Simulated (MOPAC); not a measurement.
C3H6ClSi (charge +1): single-point calculation

System: C3H6ClSi, charge +1.
Method: PM3, closed shell (MOPAC 23.2.5).

The geometry was optimised with PM3.

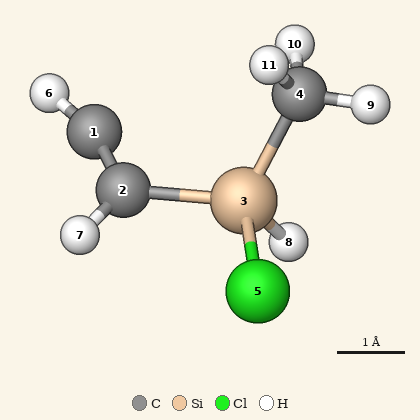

The structure (ball-and-stick view, seen at a tilt; atoms are numbered from 1 in the order of the input). Bond lengths as drawn: Cl–Si 2.11 Å, C–C 1.29 Å, C–H 1.07 to 1.10 Å, C–Si 1.83 to 1.87 Å and H–Si 1.50 Å.

### Key numbers

| quantity | value |
| --- | --- |
| outcome | converged |
| total energy | −30.445958 hartree |
| dispersion energy | 0.000000 hartree |
| heat of formation | 193.27 kcal/mol |
| basis functions | 26 |
| HOMO | −14.07 eV |
| LUMO | −7.73 eV |
| hardware | 1 thread of AMD EPYC (Zen 3), 176 GiB of memory available, shared host |
| peak memory | 0.097 GiB |

MOPAC's energies along a path are heats of formation.

### Input file (mol.mop)
```
charge=1 disp 1scf singlet pm3 aux(precision=9) threads=1
C3H6ClSi

C     -0.961295 1     1.874575 1     0.331303 1
C      0.186256 1     1.347675 1     0.590781 1
Si     0.382890 1    -0.470912 1     0.509191 1
C     -0.123988 1    -1.220300 1    -1.122876 1
Cl     2.446757 1    -0.838923 1     0.767804 1
H     -1.721406 1     2.607790 1     0.190137 1
H      1.076035 1     1.927977 1     0.865008 1
H     -0.322776 1    -1.130090 1     1.653691 1
H      0.063293 1    -2.298787 1    -1.141318 1
H     -1.192221 1    -1.066343 1    -1.309915 1
H      0.424273 1    -0.777026 1    -1.960007 1
```

Launch command:
```bash
mopac mol.mop
```

### Output
```
MOPAC v23.2.5
PM3 CALCULATION RESULTS

 *  PM3        - The PM3 Hamiltonian to be used
 *  SINGLET    - SPIN STATE DEFINED AS A SINGLET
 *
 *
 *
 *                 CHARGE ON SYSTEM = +1
 *
 *
 *
 *  1SCF       - DO 1 SCF AND THEN STOP
 *  THREADS=1  - MULTI-THREADING NOT USED
 *  AUX        - OUTPUT AUXILIARY INFORMATION
 *  DISP       - PRINT DISPERSION AND HYDROGEN BOND ENERGIES
charge=1 disp 1scf singlet pm3 aux(precision=9) threads=1
 C3H6ClSi

   ATOM   CHEMICAL          X               Y               Z
  NUMBER   SYMBOL      (ANGSTROMS)     (ANGSTROMS)     (ANGSTROMS)

     1       C         -0.96129500  *   1.87457500  *   0.33130300  *
     2       C          0.18625600  *   1.34767500  *   0.59078100  *
     3      Si          0.38289000  *  -0.47091200  *   0.50919100  *
     4       C         -0.12398800  *  -1.22030000  *  -1.12287600  *
     5      Cl          2.44675700  *  -0.83892300  *   0.76780400  *
     6       H         -1.72140600  *   2.60779000  *   0.19013700  *
     7       H          1.07603500  *   1.92797700  *   0.86500800  *
     8       H         -0.32277600  *  -1.13009000  *   1.65369100  *
     9       H          0.06329300  *  -2.29878700  *  -1.14131800  *
    10       H         -1.19222100  *  -1.06634300  *  -1.30991500  *
    11       H          0.42427300  *  -0.77702600  *  -1.96000700  *

          CARTESIAN COORDINATES

    NO.       ATOM           X           Y           Z

     1         C         -0.9613      1.8746      0.3313
     2         C          0.1863      1.3477      0.5908
     3        Si          0.3829     -0.4709      0.5092
     4         C         -0.1240     -1.2203     -1.1229
     5        Cl          2.4468     -0.8389      0.7678
     6         H         -1.7214      2.6078      0.1901
     7         H          1.0760      1.9280      0.8650
     8         H         -0.3228     -1.1301      1.6537
     9         H          0.0633     -2.2988     -1.1413
    10         H         -1.1922     -1.0663     -1.3099
    11         H          0.4243     -0.7770     -1.9600

           Empirical Formula: C3 H6 Si Cl  =    11 atoms

      MOLECULAR POINT GROUP   :   C1

 SINGLET STATE CALCULATION

      RHF CALCULATION, NO. OF DOUBLY OCCUPIED LEVELS = 14

 -------------------------------------------------------------------------------
 charge=1 disp 1scf singlet pm3 aux(precision=9) threads=1
 C3H6ClSi

     1SCF WAS SPECIFIED, SO BFGS WAS NOT USED
     SCF FIELD WAS ACHIEVED

                              PM3 CALCULATION

          FINAL HEAT OF FORMATION =        193.27247 KCAL/MOL =     808.65202 KJ/MOL

          TOTAL ENERGY            =     -19105.12718 KCAL/MOL = ELECTRONIC ENERGY + CORE-CORE REPULSION
          ENERGY OF ATOMS         =      19298.39965 KCAL/MOL
                              SUM =        193.27247 KCAL/MOL
          DISPERSION ENERGY       =          0.00000 KCAL/MOL
                              SUM =        193.27247 KCAL/MOL = FINAL HEAT OF FORMATION

          TOTAL ENERGY            =       -828.47673 EV
          ELECTRONIC ENERGY       =      -2568.62663 EV
          CORE-CORE REPULSION     =       1740.14990 EV
          COSMO AREA              =        140.89 SQUARE ANGSTROMS
          COSMO VOLUME            =        135.20 CUBIC ANGSTROMS

          IONIZATION POTENTIAL    =         14.066008 EV
          HOMO LUMO ENERGIES (EV) =        -14.066 -7.733
          NO. OF FILLED LEVELS    =         14
          MOLECULAR WEIGHT        =        105.6189         POINT GROUP:  C1

          MOLECULAR DIMENSIONS (Angstroms)

            Atom       Atom       Distance
            H     6   Cl     5     5.43940
            H     9    H     7     4.47919
            H    11    H     8     3.53042

          SCF CALCULATIONS        =          1

          WALL-CLOCK TIME         =      0.023 SECONDS
          COMPUTATION TIME        =      0.021 SECONDS

   ATOM   CHEMICAL          X               Y               Z
  NUMBER   SYMBOL      (ANGSTROMS)     (ANGSTROMS)     (ANGSTROMS)

     1       C         -0.96129500  *   1.87457500  *   0.33130300  *
     2       C          0.18625600  *   1.34767500  *   0.59078100  *
     3      Si          0.38289000  *  -0.47091200  *   0.50919100  *
     4       C         -0.12398800  *  -1.22030000  *  -1.12287600  *
     5      Cl          2.44675700  *  -0.83892300  *   0.76780400  *
     6       H         -1.72140600  *   2.60779000  *   0.19013700  *
     7       H          1.07603500  *   1.92797700  *   0.86500800  *
     8       H         -0.32277600  *  -1.13009000  *   1.65369100  *
     9       H          0.06329300  *  -2.29878700  *  -1.14131800  *
    10       H         -1.19222100  *  -1.06634300  *  -1.30991500  *
    11       H          0.42427300  *  -0.77702600  *  -1.96000700  *

                             CARTESIAN COORDINATES

   1    C       -0.961295000     1.874575000     0.331303000
   2    C        0.186256000     1.347675000     0.590781000
   3   Si        0.382890000    -0.470912000     0.509191000
   4    C       -0.123988000    -1.220300000    -1.122876000
   5   Cl        2.446757000    -0.838923000     0.767804000
   6    H       -1.721406000     2.607790000     0.190137000
   7    H        1.076035000     1.927977000     0.865008000
   8    H       -0.322776000    -1.130090000     1.653691000
   9    H        0.063293000    -2.298787000    -1.141318000
  10    H       -1.192221000    -1.066343000    -1.309915000
  11    H        0.424273000    -0.777026000    -1.960007000

           Empirical Formula: C3 H6 Si Cl  =    11 atoms

      MOLECULAR POINT GROUP   :   C1

                  EIGENVALUES
 -58.38595 -38.61512 -33.05370 -26.19809 -22.65102 -20.52091 -18.93162 -18.18148
 -17.74065 -16.92200 -15.89049 -15.46685 -14.33873 -14.06601  -7.73348  -5.46918
  -5.07645  -4.06974  -3.51415  -3.08997  -2.39656  -2.08433  -0.80951   0.29350
   0.47026   0.60688

              NET ATOMIC CHARGES AND DIPOLE CONTRIBUTIONS

  ATOM NO.   TYPE          CHARGE      No. of ELECS.   s-Pop       p-Pop
    1          C           0.297296        3.7027     1.28045     2.42225
    2          C          -0.346149        4.3461     1.25199     3.09416
    3         Si           0.890593        3.1094     0.96293     2.14648
    4          C          -0.325028        4.3250     1.16399     3.16103
    5         Cl          -0.185828        7.1858     1.97470     5.21113
    6          H           0.226390        0.7736     0.77361
    7          H           0.280978        0.7190     0.71902
    8          H          -0.096490        1.0965     1.09649
    9          H           0.110859        0.8891     0.88914
   10          H           0.066918        0.9331     0.93308
   11          H           0.080461        0.9195     0.91954
 DIPOLE           X         Y         Z       TOTAL
 POINT-CHG.    -6.357     6.064    -0.142     8.786
 HYBRID        -0.690     0.806    -0.306     1.104
 SUM           -7.047     6.871    -0.448     9.852

          ATOMIC ORBITAL ELECTRON POPULATIONS

     Atom    s        px        py        pz
    1  C   1.28045   0.88244   0.55551   0.98430
    2  C   1.25199   0.98682   1.10821   0.99913
    3 Si   0.96293   0.72362   0.57503   0.84783
    4  C   1.16399   1.04402   1.06782   1.04919
    5 Cl   1.97470   1.33985   1.90328   1.96800
    6  H   0.77361
    7  H   0.71902
    8  H   1.09649
    9  H   0.88914
   10  H   0.93308
   11  H   0.91954

 *                    *
 * JOB ENDED NORMALLY *
 *                    *

 TOTAL JOB TIME:             0.04 SECONDS

 == MOPAC DONE ==
```

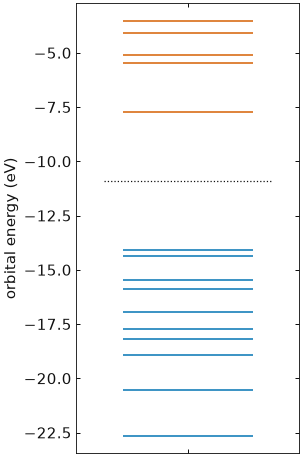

Orbital energies near the frontier; the dotted line parts filled from empty levels, and levels within 0.02 eV of each other stand side by side. Highest filled −14.07 eV, lowest empty −7.73 eV, 6.34 eV apart.
